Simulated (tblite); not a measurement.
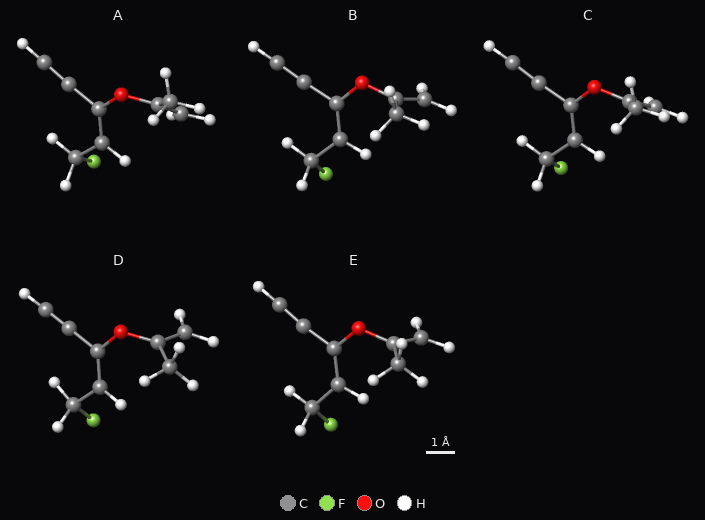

5 geometries from one relaxation of C₈H₉FO, in shuffled order. The picture is a ball-and-stick view, seen at a tilt.

These are results of tblite, GFN2-xTB geometry optimisation, gas phase, not measurements. 

Put them in the order of the run, from the start to the converged end.

Answer. D, E, B, C, A. They are steps 0, 50, 123, 158, 190, at +0.560 eV, +0.092 eV, +0.048 eV, +0.031 eV relative to the last. The atom that moves furthest after the best rigid fit is an H atom (1.67 Å). Largest moves by element: H 1.67 Å, C 0.97 Å, F 0.79 Å, O 0.29 Å. Near-neighbour distances that change, for instance: C–C 1.473 → 1.424 Å, C–H 1.136 → 1.089 Å, C–C 1.313 → 1.340 Å, C–H 1.110 → 1.085 Å. Among the angles between lasting bonds that change: O–C–C 121.1° → 110.4°, C–C–C 115.7° → 124.5°, H–C–H 115.6° → 109.5°. Groups turn about C–O by about 50°, C–C by about 35°. The energy falls by 0.560 eV in 190 geometry steps. Cost: 2.4 s on 1 thread of Arm Neoverse N1 (shared host).
